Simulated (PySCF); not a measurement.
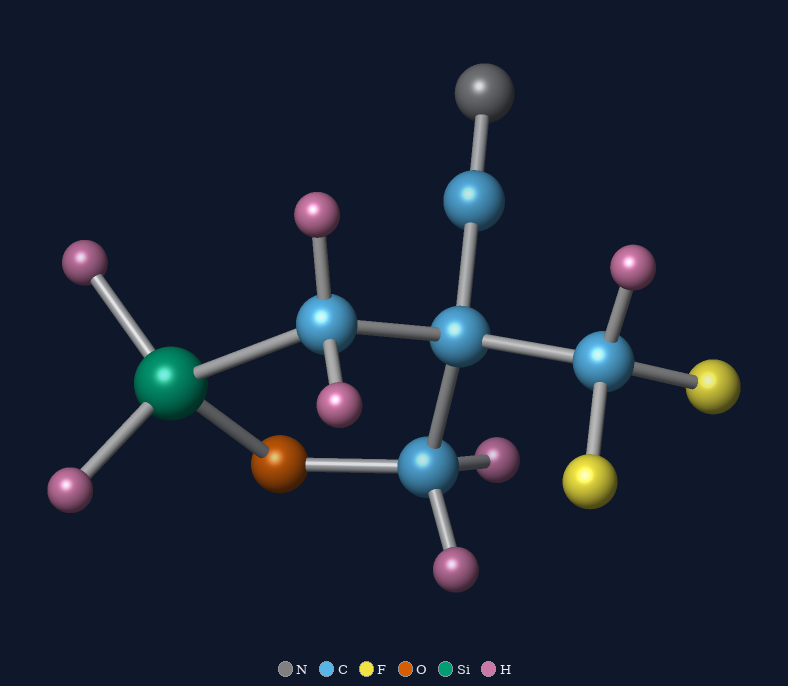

The computed structure is the end point of a PBE0-D3(BJ)/def2-SVP optimisation. No frequency run is at hand to confirm it as a minimum.

Give the structural formula.

SMILES: N#C[C@]1(C(F)F)CO[SiH2]C1

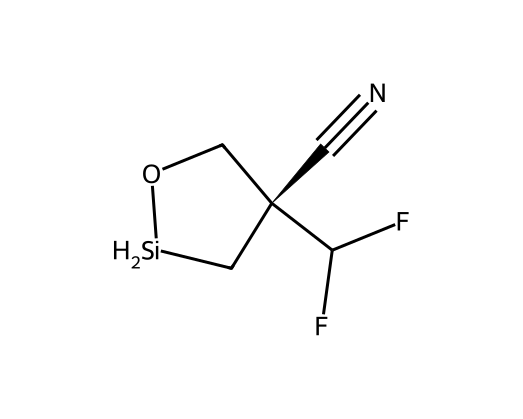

The PBE0-D3(BJ)/def2-SVP geometry optimisation behind this (17 atoms in its input) needed 2.7 min on one thread of Arm Neoverse V1, with a peak memory of 0.76 GiB. The host was shared with other jobs, which can slow a run.
